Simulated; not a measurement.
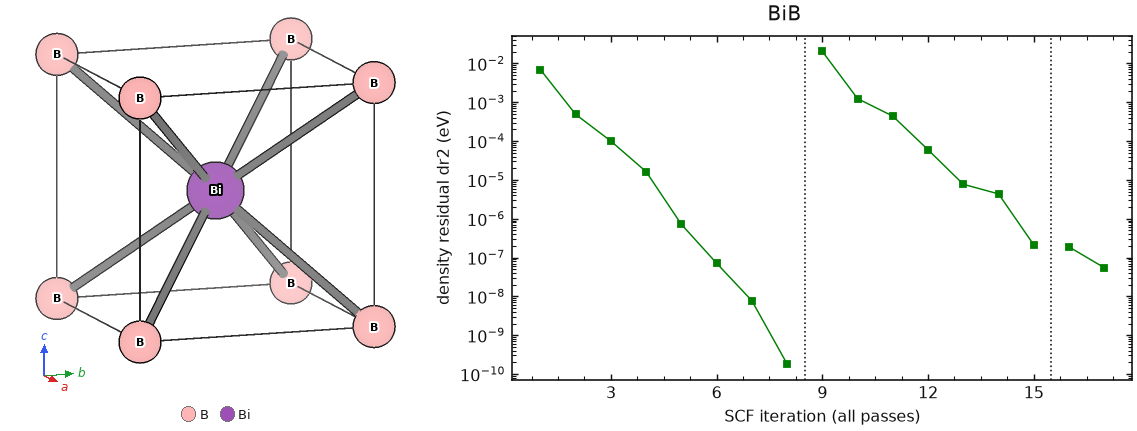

Beside the plot: the structure in its conventional cell.

The plot shows the SCF iterations of a calculation: density residual dr2. The run starts with a semilocal functional; after that each stretch between dotted lines is one SCF of the hybrid functional between two exact rebuilds of the exchange operator by the outer loop. The starting density is a sum of atomic densities corrected by a trained network. The program stopped pass 2 early, since the exchange operator was about to change.

BiB (2 atoms in the cell), run with an electronic-structure code.

```
crystal:
  lattice:
    - [3.3701289731, 0.0, 0.0]
    - [0.0, 3.3701289731, 0.0]
    - [0.0, 0.0, 3.3701289731]
  atoms:
    - { symbol: B, position: [0.0, 0.0, 0.0] }
    - { symbol: Bi, position: [0.5, 0.5, 0.5] }
kpoints:
  mp_grid: { grid: [4, 4, 4] }
hamiltonian:
  xc: hse06
scf:
  occupations: { method: fermi_dirac, width: 0.02 }
gw:
  n_empty_bands: 30
  ecut_chi: 40
  qp_bands: [v1, c1]
  qp_kpoints: band_edges
  screening: { model: contour_deformation }
```

Launched with:
```bash
dft run input.yaml --threads 4 --pin off --max-ram 3686MiB --backend cpu --events-out ev --progress --plain --runs-dir out
```

How did this run end?

It ended with an error after 17 iterations in all. There are 3 passes, of 8, 7 and 2 iterations.

What is the residual at the start and at the end?

It starts near 7 × 10⁻³ and ends near 5 × 10⁻⁸ eV.

What lies behind the failure?

The program's message: G₀W₀ refused: G₀W₀ requires an insulating spectrum, but band 7 at k-index 1 (both counted from 0) has fractional occupation f = 0.2702259 (expected 0 or 2). The pass judges the occupations at the input's 0.02 eV smearing even where the SCF narrowed it. If the crystal has a gap, the smearing's tails reach a band edge, so set scf.occupations.method: fixed, or a narrower scf.occupations.width. For a metal, which is not supported, drop the gw: section.

Cost: the run behind this (2 atoms in its input) lasted 19 s of wall time on 4 threads (processor not recorded). The program was a development build.
